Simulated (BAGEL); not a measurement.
# C2H6Se (dimethyl selenide): levels of theory compared

Aim: a comparison of 6 runs (HF/3-21G, HF/cc-pVDZ, HF/def2-SVP, HF/def2-SVPD, B3LYP/6-31G*, PBE0/def2-SVP) of C2H6Se (dimethyl selenide). 

Program for the calculation: BAGEL 1.2.2.

12 further runs of the same task are left out: 6 that didn't finish, 6 set aside as unsound or not needed.

## Step 1: Starting point

The species is C2H6Se (9 atoms), meant as a singlet with charge 0. SMILES: `C[Se]C`. The shape is that of a PBE0-D4/def2-TZVP optimisation.

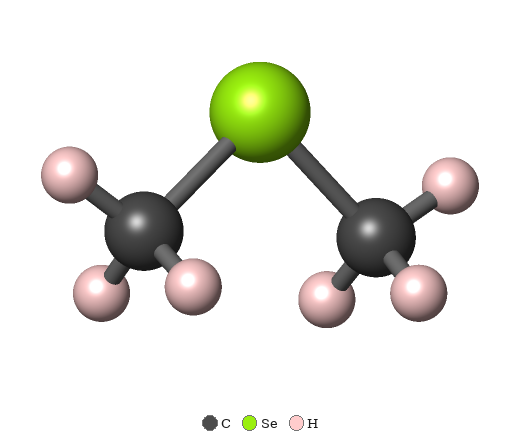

Viewed from a chosen angle; carbon dark grey, selenium green, hydrogen pink.

## Step 2: The energy at HF/3-21G (run 1)

Contents of input.json:

```json
{ "bagel" : [

{
  "title" : "molecule",
  "basis" : "3-21g",
  "df_basis" : "qzvpp-jkfit",
  "angstrom" : "true",
  "geometry" : [
    { "atom" : "C", "xyz" : [      -0.594400,       0.668400,      -1.138000 ] },
    { "atom" : "Se", "xyz" : [       1.137100,       0.569700,      -0.268200 ] },
    { "atom" : "C", "xyz" : [       0.625700,      -0.672800,       1.131400 ] },
    { "atom" : "H", "xyz" : [      -0.892600,      -0.313800,      -1.503200 ] },
    { "atom" : "H", "xyz" : [      -0.489400,       1.349300,      -1.982000 ] },
    { "atom" : "H", "xyz" : [      -1.343000,       1.060700,      -0.450400 ] },
    { "atom" : "H", "xyz" : [      -0.158200,      -0.242200,       1.753800 ] },
    { "atom" : "H", "xyz" : [       0.291600,      -1.615500,       0.699100 ] },
    { "atom" : "H", "xyz" : [       1.511500,      -0.850200,       1.740300 ] }
  ]
},

{ "title" : "hf", "df" : "false" },

{ "title" : "print", "file" : "orbitals.molden", "orbitals" : "true" }

]}
```

On the command line:

```
BAGEL_NUM_THREADS=1 BAGEL input.json > input.out
```

What it wrote:

```text
* using 1 threads per process

  ===============================================================
  ===============================================================

  *** Geometry ***

  { "atom" : "C", "xyz" : [     -1.123253,      1.263093,     -2.150508 ] },
  { "atom" : "Se", "xyz" : [      2.148808,      1.076577,     -0.506825 ] },
  { "atom" : "C", "xyz" : [      1.182402,     -1.271408,      2.138036 ] },
  { "atom" : "H", "xyz" : [     -1.686770,     -0.592996,     -2.840636 ] },
  { "atom" : "H", "xyz" : [     -0.924832,      2.549807,     -3.745437 ] },
  { "atom" : "H", "xyz" : [     -2.537902,      2.004433,     -0.851133 ] },
  { "atom" : "H", "xyz" : [     -0.298955,     -0.457692,      3.314202 ] },
  { "atom" : "H", "xyz" : [      0.551044,     -3.052853,      1.321108 ] },
  { "atom" : "H", "xyz" : [      2.856321,     -1.606645,      3.288690 ] },

  Number of auxiliary basis functions:      524

  Since a DF basis is specified, we compute 2- and 3-index integrals:
    o Being stored without compression. Storage requirement is 0.011 GB

  Number of basis functions:       52
  Number of electrons      :       52

    * METHOD: MOLECULE                             0.24

  *** RHF ***

  === Nuclear Repulsion ===
   187.0688995573

      * DIIS with orbital gradients will be used.

  === RHF iteration (3-21g) ===
      0      -2463.07365712          0.03511450           0.12
      1      -2466.87145812          0.02931616           0.12
      2      -2467.23120894          0.00948111           0.11
      3      -2467.27020232          0.00193288           0.11
      4      -2467.27172304          0.00059950           0.11
      5      -2467.27195320          0.00008045           0.11
      6      -2467.27195753          0.00001914           0.11
      7      -2467.27195772          0.00000711           0.10
      8      -2467.27195775          0.00000154           0.10
      9      -2467.27195775          0.00000037           0.10
     10      -2467.27195775          0.00000011           0.10
     11      -2467.27195775          0.00000005           0.10
     12      -2467.27195775          0.00000001           0.10
     13      -2467.27195775          0.00000000           0.09
    * SCF iteration converged.

    * Permanent dipole moment:
           (    0.494188,     0.251976,    -0.116728) a.u.

    * METHOD: HF                                   1.65

    * METHOD: PRINT                                0.01

  ===============================================================
```

Run time: 2 s. Hardware: 1 thread of Arm Neoverse V1, shared host; peak memory 0.076 GiB.

## Step 3: A single-point energy at HF/cc-pVDZ (run 2)

Contents of input.json:

```json
{ "bagel" : [

{
  "title" : "molecule",
  "basis" : "cc-pvdz.json",
  "df_basis" : "qzvpp-jkfit",
  "angstrom" : false,
  "geometry" : [
    { "atom" : "C", "xyz" : [    -1.12325321,     1.26309294,    -2.15050833 ] },
    { "atom" : "Se", "xyz" : [     2.14880758,     1.07657697,    -0.50682455 ] },
    { "atom" : "C", "xyz" : [     1.18240164,    -1.27140774,     2.13803614 ] },
    { "atom" : "H", "xyz" : [    -1.68676954,    -0.59299606,    -2.84063631 ] },
    { "atom" : "H", "xyz" : [    -0.92483197,     2.54980746,    -3.74543718 ] },
    { "atom" : "H", "xyz" : [    -2.53790219,     2.00443250,    -0.85113265 ] },
    { "atom" : "H", "xyz" : [    -0.29895467,    -0.45769167,     3.31420168 ] },
    { "atom" : "H", "xyz" : [     0.55104414,    -3.05285255,     1.32110753 ] },
    { "atom" : "H", "xyz" : [     2.85632104,    -1.60664515,     3.28869037 ] }
  ]
},

{
  "title" : "hf",
  "df" : false
},

{
  "title" : "print",
  "file" : "orbitals.molden",
  "orbitals" : true
}

]}
```

The basis set cc-pVDZ is read from a file made from the Basis Set Exchange's data (not shown).

On the command line:

```
BAGEL_NUM_THREADS=1 BAGEL input.json > input.out
```

What it wrote:

```text
* using 1 threads per process

  ===============================================================
  ===============================================================

  *** Geometry ***

  { "atom" : "C", "xyz" : [     -1.123253,      1.263093,     -2.150508 ] },
  { "atom" : "Se", "xyz" : [      2.148808,      1.076577,     -0.506825 ] },
  { "atom" : "C", "xyz" : [      1.182402,     -1.271408,      2.138036 ] },
  { "atom" : "H", "xyz" : [     -1.686770,     -0.592996,     -2.840636 ] },
  { "atom" : "H", "xyz" : [     -0.924832,      2.549807,     -3.745437 ] },
  { "atom" : "H", "xyz" : [     -2.537902,      2.004433,     -0.851133 ] },
  { "atom" : "H", "xyz" : [     -0.298955,     -0.457692,      3.314202 ] },
  { "atom" : "H", "xyz" : [      0.551044,     -3.052853,      1.321108 ] },
  { "atom" : "H", "xyz" : [      2.856321,     -1.606645,      3.288690 ] },

  Number of auxiliary basis functions:      524

  Since a DF basis is specified, we compute 2- and 3-index integrals:
    o Being stored without compression. Storage requirement is 0.030 GB

  Number of basis functions:       85
  Number of electrons      :       52

    * METHOD: MOLECULE                             0.32

  *** RHF ***

  === Nuclear Repulsion ===
   187.0688995084

      * DIIS with orbital gradients will be used.

  === RHF iteration (cc-pvdz.json) ===
      0      -2470.38946472          0.04043058           0.90
      1      -2477.62735455          0.04459038           0.90
      2      -2478.86722449          0.01478015           0.88
      3      -2479.02391322          0.00336873           0.87
      4      -2479.03550132          0.00129627           0.88
      5      -2479.03664926          0.00027065           0.87
      6      -2479.03676564          0.00005554           0.84
      7      -2479.03677073          0.00001742           0.83
      8      -2479.03677118          0.00000575           0.81
      9      -2479.03677121          0.00000146           0.79
     10      -2479.03677121          0.00000039           0.77
     11      -2479.03677121          0.00000012           0.75
     12      -2479.03677121          0.00000005           0.74
     13      -2479.03677121          0.00000002           0.72
     14      -2479.03677121          0.00000000           0.69
    * SCF iteration converged.

    * Permanent dipole moment:
           (    0.541039,     0.275870,    -0.127786) a.u.

    * METHOD: HF                                  12.84

    * METHOD: PRINT                                0.02

  ===============================================================
```

It took 14 s on 1 thread of Arm Neoverse V1, shared host; peak memory 0.089 GiB.

Runs 3 to 5 aren't shown in full; the table further down has their settings and results.

## Step 4: The energy at PBE0/def2-SVP (density fitting with qzvpp-jkfit) (run 6)

Contents of input.json:

```json
{ "bagel" : [

{
  "title" : "molecule",
  "basis" : "svp",
  "df_basis" : "qzvpp-jkfit",
  "angstrom" : true,
  "geometry" : [
    { "atom" : "C", "xyz" : [      -0.594400,       0.668400,      -1.138000 ] },
    { "atom" : "Se", "xyz" : [       1.137100,       0.569700,      -0.268200 ] },
    { "atom" : "C", "xyz" : [       0.625700,      -0.672800,       1.131400 ] },
    { "atom" : "H", "xyz" : [      -0.892600,      -0.313800,      -1.503200 ] },
    { "atom" : "H", "xyz" : [      -0.489400,       1.349300,      -1.982000 ] },
    { "atom" : "H", "xyz" : [      -1.343000,       1.060700,      -0.450400 ] },
    { "atom" : "H", "xyz" : [      -0.158200,      -0.242200,       1.753800 ] },
    { "atom" : "H", "xyz" : [       0.291600,      -1.615500,       0.699100 ] },
    { "atom" : "H", "xyz" : [       1.511500,      -0.850200,       1.740300 ] }
  ]
},

{ "title" : "ks", "xc_func" : "pbe0" },

{ "title" : "print", "file" : "orbitals.molden", "orbitals" : true }

]}
```

On the command line:

```
BAGEL_NUM_THREADS=1 BAGEL input.json > input.out
```

What it wrote:

```text
* using 1 threads per process

  ===============================================================
  ===============================================================

  *** Geometry ***

  { "atom" : "C", "xyz" : [     -1.123253,      1.263093,     -2.150508 ] },
  { "atom" : "Se", "xyz" : [      2.148808,      1.076577,     -0.506825 ] },
  { "atom" : "C", "xyz" : [      1.182402,     -1.271408,      2.138036 ] },
  { "atom" : "H", "xyz" : [     -1.686770,     -0.592996,     -2.840636 ] },
  { "atom" : "H", "xyz" : [     -0.924832,      2.549807,     -3.745437 ] },
  { "atom" : "H", "xyz" : [     -2.537902,      2.004433,     -0.851133 ] },
  { "atom" : "H", "xyz" : [     -0.298955,     -0.457692,      3.314202 ] },
  { "atom" : "H", "xyz" : [      0.551044,     -3.052853,      1.321108 ] },
  { "atom" : "H", "xyz" : [      2.856321,     -1.606645,      3.288690 ] },

  Number of auxiliary basis functions:      524

  Since a DF basis is specified, we compute 2- and 3-index integrals:
    o Being stored without compression. Storage requirement is 0.034 GB

  Number of basis functions:       90
  Number of electrons      :       52

    * METHOD: MOLECULE                             0.31

  *** Kohn-Sham DFT ***

    * Removing 15675 points whose weight is below 1.00e-10
    * Grid points: 118479

  === Nuclear Repulsion ===
   187.0688995573

       - DIIS with orbital gradients will be used.

  === KS iteration (pbe0 / svp) ===
      0      -2390.86191195          0.09068152           0.52
      1      -2130.33626879          0.24177103           0.48
      2      -2386.69319696          0.08659074           0.48
      3      -2287.23401680          0.46323452           0.48
      4      -2342.27331732          0.35073575           0.49
      5      -2350.06108897          0.26643879           0.50
      6      -2351.05073786          0.25390402           0.51
      7      -2203.27241165          0.25822294           0.51
      8      -2390.47825092          0.09756499           0.50
      9      -2354.88098981          0.22132472           0.48
     10      -2358.76853495          0.20572711           0.50
     11      -2356.22218330          0.20929774           0.47
     12      -2359.48517120          0.20435705           0.48
     13      -2360.03926411          0.19974637           0.48
     14      -2392.75869758          0.10601381           0.48
     15      -2435.64648107          0.25124822           0.49
[... 18 lines of this table left out ...]
     34      -2480.63345632          0.00002923           0.49
     35      -2480.63345672          0.00000756           0.49
     36      -2480.63345675          0.00000195           0.50
     37      -2480.63345675          0.00000088           0.48
     38      -2480.63345675          0.00000013           0.48
     39      -2480.63345675          0.00000004           0.48
     40      -2480.63345675          0.00000001           0.48
     41      -2480.63345675          0.00000000           0.48
    * SCF iteration converged.

    * Permanent dipole moment:
           (    0.503351,     0.256641,    -0.118893) a.u.

    * METHOD: KS                                  21.28

    * METHOD: PRINT                                0.02

  ===============================================================
```

Run time: 22 s. Hardware: 1 thread of Arm Neoverse V1, shared host; peak memory 0.52 GiB.

## Step 5: The series

```tsv
run	level	integral approximation	energy (Eh)	dipole moment (D)	HOMO energy (eV)	LUMO energy (eV)	wall time
1	HF/3-21G	none	-2467.271958	1.44	-8.47	4.96	2 s
2	HF/cc-pVDZ	none	-2479.036771	1.58	-8.53	4.37	14 s
3	HF/def2-SVP	none	-2478.709504	1.60	-8.56	4.37	11 s
4	HF/def2-SVPD (density fitting with qzvpp-jkfit)	qzvpp-jkfit	-2478.715150	1.74	-8.61	2.10	3.3 s
5	B3LYP/6-31G* (density fitting with qzvpp-jkfit, spherical functions)	qzvpp-jkfit	-2481.108467	1.67	-5.60	0.64	11 s
6	PBE0/def2-SVP (density fitting with qzvpp-jkfit)	qzvpp-jkfit	-2480.633457	1.47	-5.87	0.88	22 s
```

## Step 6: Outcome

```
            quantity           value
 run 6: total energy  -2480.63346 Eh
run 6: dipole moment          1.47 D
  run 6: HOMO energy        -5.87 eV
  run 6: LUMO energy         0.88 eV
run 6: HOMO–LUMO gap         6.75 eV
```

**Reading.** The dipole moment (its size) runs from 1.44 D (HF/3-21G) to 1.74 D (HF/def2-SVPD). The HOMO–LUMO gap runs from 6.25 eV (B3LYP/6-31G*) to 13.43 eV (HF/3-21G). The two ends differ in method and basis. Totals of different functionals can't be ranked against each other. All runs together took 63 s, the longest 22 s.
